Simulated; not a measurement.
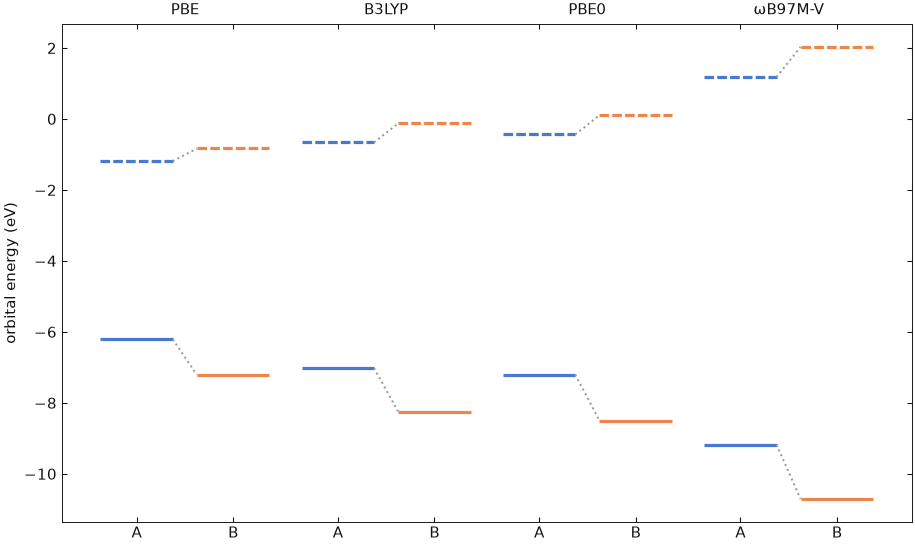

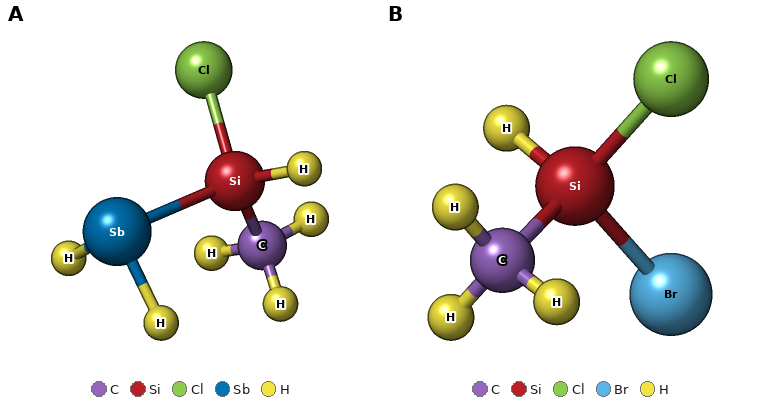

One change: A, CH₆ClSbSi (SMILES C[Si@@H](Cl)[SbH2]), becomes B, CH₄BrClSi (SMILES C[Si@@H](Cl)Br). SbH₂ on Si is replaced by Br. HOMO (solid) and LUMO (dashed) computed in def2-TZVPP at PBE0-D4/def2-TZVP geometries, both minima by their frequencies, gas phase. Empty levels above zero depend strongly on the basis.

What does the change do to HOMO and LUMO?

PBE: the HOMO falls by 1.00 eV, the LUMO rises by 0.36 eV, and the separation goes from 5.02 to 6.38 eV. B3LYP: the HOMO falls by 1.23 eV, the LUMO rises by 0.54 eV, and the separation goes from 6.36 to 8.12 eV. PBE0: the HOMO falls by 1.29 eV, the LUMO rises by 0.54 eV, and the separation goes from 6.77 to 8.60 eV. ωB97M-V: the HOMO falls by 1.53 eV, the LUMO rises by 0.86 eV, and the separation goes from 10.36 to 12.74 eV.

Do the functionals agree on the effect?

They agree on the direction for both levels; the HOMO shift lies between −1.53 and −1.00 eV and the LUMO shift between 0.36 and 0.86 eV, while the separations themselves differ by up to 6.4 eV between functionals.

Known limits of this run: core potentials past krypton; spin-orbit coupling is left out, and with Sb it can shift these values.
